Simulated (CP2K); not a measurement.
# AM1 run of C3H8Si (SMILES CC(C)[SiH])

What is the energy change on altering one bond length of C3H8Si at AM1? 

Program for the calculation: CP2K 2026.2.

2 further runs of the same task are left out: 2 set aside as unsound or not needed. Runs told in other sessions of the task aren't counted.

## Step 1: The structure to begin with

C3H8Si: 12 atoms, total charge 0, spin state singlet. SMILES: `CC(C)[SiH]`. Geometry: relaxed at PBE0-D4/def2-TZVP. This is one conformer, not always the lowest.

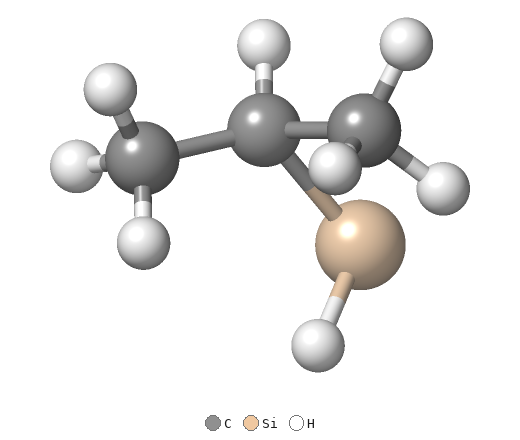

Viewed from a chosen angle; carbon grey, silicon light orange, hydrogen white.

## Step 2: A single-point energy at AM1

Input file calc.inp:

```
&global
 project calc
 run_type ENERGY
 print_level MEDIUM
&end global

&force_eval
 method Quickstep
 &dft
  &qs
   method AM1
   eps_default 1.0E-10
   &se
    &coulomb
     cutoff [angstrom] 50
     rc_range [angstrom] 0
    &end coulomb
    &exchange
     cutoff [angstrom] 50
     rc_range [angstrom] 0
    &end exchange
   &end se
  &end qs
  &poisson
   periodic NONE
   poisson_solver ANALYTIC
  &end poisson
  &scf
   scf_guess ATOMIC
   eps_scf 1.0E-07
   max_scf 150
   &diagonalization
    algorithm STANDARD
   &end diagonalization
   &mixing
    method DIRECT_P_MIXING
    alpha 0.4
   &end mixing
  &end scf
  &print
   &moments
    periodic F
    reference COM
    max_moment 1
   &end moments
   &mo ON
    energies T
    occupation_numbers T
    ndigits 6
    &each
     qs_scf 0
    &end each
    add_last NUMERIC
   &end mo
   &hirshfeld OFF
   &end hirshfeld
  &end print
 &end dft
 &subsys
  &cell
   abc 11.7 11 11.7
   periodic NONE
  &end cell
  &coord
   SCALED T
   C    0.48124359   0.58276364   0.42103846
   C    0.51121795   0.46064545   0.47254274
   C    0.57038889   0.46780909   0.58914957
   Si   0.40296154   0.36342727   0.55184188
   H    0.43107265   0.57190000   0.34294444
   H    0.43017521   0.63657273   0.48073077
   H    0.55759402   0.63543636   0.39885043
   H    0.56220940   0.40627273   0.41355128
   H    0.56701282   0.55902727   0.62512393
   H    0.52720940   0.40840909   0.65705556
   H    0.65736325   0.43235455   0.58952564
   H    0.34263675   0.47407273   0.60307265
  &end coord
 &end subsys
&end force_eval
```

Started as:

```
$ OMP_NUM_THREADS=1 cp2k.psmp calc.inp > calc.out
```

Output:

```text
CP2K| version string:                                       CP2K version 2026.2
[...]
 GLOBAL| Method name                                                        CP2K
[...]
 GLOBAL| Run type                                                         ENERGY
[...]
                             - Atoms:                                         12
[...]
                             - Spherical basis functions:                     24
[...]
 Number of electrons:                                                         24
[...]
     1 P_Mix/Diag. 0.40E+00    0.0     0.77559249       -14.4539217395 -1.45E+01
[...]
    25 DIIS/Diag.  0.84E-07    0.0     0.00000009       -21.1571992854 -1.78E-14
  *** SCF run converged in    25 steps ***
  Core-core repulsion energy [eV]:                           1520.44561024021550
  Core Hamiltonian energy [eV]:                              -863.42199847975962
  Two-electron integral energy [eV]:                        -2465.48056569169785
  Electronic energy [eV]:                                   -2096.16228132560855
  Total energy [eV]:                                         -575.71667108539316
  Atomic reference energy [eV]:                               577.62709948570375
  Heat of formation [kcal/mol]:                                44.05552899529259
[...]
 SE_DIPOLE| Moment [Debye]         -1.17183642      -1.11772154      -0.21443903
 SE_DIPOLE| Derivative [a.u.]       0.00000000       0.00000000       0.00000000
 ENERGY| Total FORCE_EVAL ( QS ) energy [hartree]            -21.157199285426284
[...]
```

It took 0.28 s on 1 thread of Arm Neoverse V1, shared host.

## Step 3: The distorted shape

Input file molecule.inp:

```
&FORCE_EVAL
    METHOD QUICKSTEP
    &DFT
        &QS
            METHOD AM1
            EPS_DEFAULT 1.0E-10
            &SE
                &COULOMB
                    CUTOFF [angstrom] 50
                    RC_RANGE [angstrom] 0
                &END COULOMB
                &EXCHANGE
                    CUTOFF [angstrom] 50
                    RC_RANGE [angstrom] 0
                &END EXCHANGE
            &END SE
        &END QS
        &POISSON
            PERIODIC NONE
            POISSON_SOLVER ANALYTIC
        &END POISSON
        &SCF
            SCF_GUESS ATOMIC
            EPS_SCF 1.0E-07
            MAX_SCF 150
            &DIAGONALIZATION
                ALGORITHM STANDARD
            &END DIAGONALIZATION
            &MIXING
                METHOD DIRECT_P_MIXING
                ALPHA 0.4
            &END MIXING
        &END SCF
        # extra output
        &PRINT
            &MOMENTS
                PERIODIC F
                REFERENCE COM
                MAX_MOMENT 1
            &END MOMENTS
            &MO ON
                ENERGIES T
                OCCUPATION_NUMBERS T
                NDIGITS 6
                &EACH
                    QS_SCF 0
                &END EACH
                ADD_LAST NUMERIC
            &END MO
            &HIRSHFELD OFF
            &END HIRSHFELD
        &END PRINT
    &END DFT
    &SUBSYS
        &CELL
            ABC 11.9 11 11.7
            PERIODIC NONE
        &END CELL
        &COORD
            SCALED T
            C    0.49045559   0.58276364   0.42103846
            C    0.51992618   0.46064545   0.47254274
            C    0.57810265   0.46780909   0.58914957
            Si   0.41348920   0.36342727   0.55184188
            H    0.44112786   0.57190000   0.34294444
            H    0.44024550   0.63657273   0.48073077
            H    0.56552282   0.63543636   0.39885043
            H    0.57006063   0.40627273   0.41355128
            H    0.57478332   0.55902727   0.62512393
            H    0.53564887   0.40840909   0.65705556
            H    0.66361525   0.43235455   0.58952564
            H    0.33638475   0.50726682   0.61844214
        &END COORD
    &END SUBSYS
&END FORCE_EVAL

&GLOBAL
    PROJECT_NAME molecule
    RUN_TYPE ENERGY
    PRINT_LEVEL MEDIUM
&END GLOBAL
```

Started as:

```
$ OMP_NUM_THREADS=1 cp2k.psmp molecule.inp > molecule.out
```

Output:

```text
CP2K| version string:                                       CP2K version 2026.2
[...]
 GLOBAL| Method name                                                        CP2K
[...]
 GLOBAL| Run type                                                         ENERGY
[...]
                             - Atoms:                                         12
[...]
                             - Spherical basis functions:                     24
[...]
 Number of electrons:                                                         24
[...]
     1 P_Mix/Diag. 0.40E+00    0.0     0.77563773       -14.4931585498 -1.45E+01
[...]
    24 DIIS/Diag.  0.45E-07    0.0     0.00000007       -21.1099127620 -3.91E-14
  *** SCF run converged in    24 steps ***
  Core-core repulsion energy [eV]:                           1509.29492493979888
  Core Hamiltonian energy [eV]:                              -863.64975216486152
  Two-electron integral energy [eV]:                        -2440.15022424295012
  Electronic energy [eV]:                                   -2083.72486428633647
  Total energy [eV]:                                         -574.42993934653771
  Atomic reference energy [eV]:                               577.62709948570375
  Heat of formation [kcal/mol]:                                73.72827015695832
[...]
 SE_DIPOLE| Moment [Debye]         -1.65907973      -0.66598940       0.14380190
 SE_DIPOLE| Derivative [a.u.]       0.00000000       0.00000000       0.00000000
 ENERGY| Total FORCE_EVAL ( QS ) energy [hartree]            -21.109912762049213
[...]
```

Run time: 0.28 s. Hardware: 1 thread of Arm Neoverse V1, shared host.

## Step 4: Outcome

At AM1:

| quantity | value |
| --- | --- |
| first shape: total energy | -21.15720 Eh |
| first shape: dipole moment | 1.63 D |
| first shape: HOMO energy | -7.70 eV |
| first shape: heat of formation | 44.1 kcal/mol |
| distorted shape: total energy | -21.10991 Eh |
| distorted shape: dipole moment | 1.79 D |
| distorted shape: HOMO energy | -7.83 eV |
| distorted shape: heat of formation | 73.7 kcal/mol |
| energy change with the Si4–H12 bond stretched from 1.529 to 1.988 Å | 1.287 eV |

**Reading.** With the Si4–H12 bond stretched from 1.529 to 1.988 Å the energy rises by 1.29 eV (30 kcal/mol). The first shape isn't relaxed at this level, so the change isn't measured from a minimum.
